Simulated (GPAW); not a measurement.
# In chain with one Ag atom in line: one junction, four ways to compute it

The conductance of an In chain with one Ag atom in line at zero bias, for electrons of each energy, on one geometry (GPAW), by PBE and DZP basis; PBE and SZP basis; PBE and SZ basis; RPBE and DZP basis. SZ, SZP and DZP are atomic-orbital bases of growing size. The atoms stand where they were built, without relaxation. Spin–orbit coupling is left out. Both spins are treated alike.

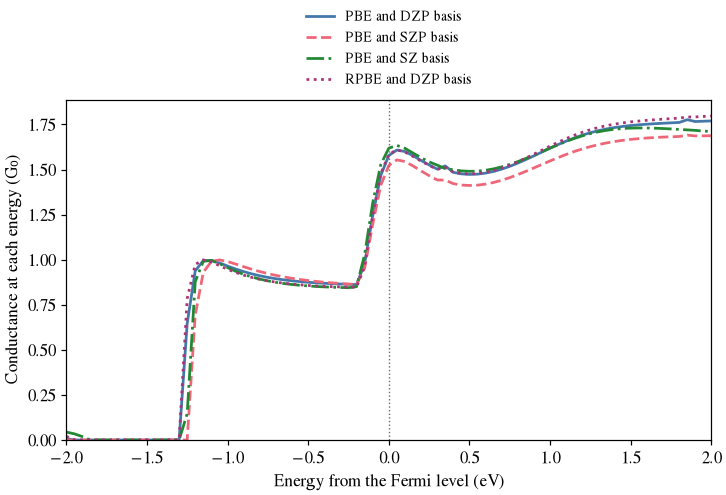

| run | conductance at the Fermi level (G₀ = 2e²/h) |
| --- | --- |
| PBE and DZP basis | 1.58 |
| PBE and SZP basis | 1.52 |
| PBE and SZ basis | 1.62 |
| RPBE and DZP basis | 1.58 |

At the Fermi level the conductances lie within 7 % of each other. The largest difference from the first one anywhere in the window is 0.65 G₀.

Measured cost of this study's runs, whether or not they are used above (GPAW, transmission, In10Ag, 11 atoms, k-mesh 1×1×3, transverse mesh 1×1), all on 1 thread of Arm Neoverse V2, shared host:

| level | basis | wall time |
| --- | --- | --- |
| PBE, LCAO | dzp | 44 s |
| PBE, LCAO | szp(dzp) | 36 s |
| PBE, LCAO | sz(dzp) | 23 s |
| RPBE, LCAO | dzp | 46 s |
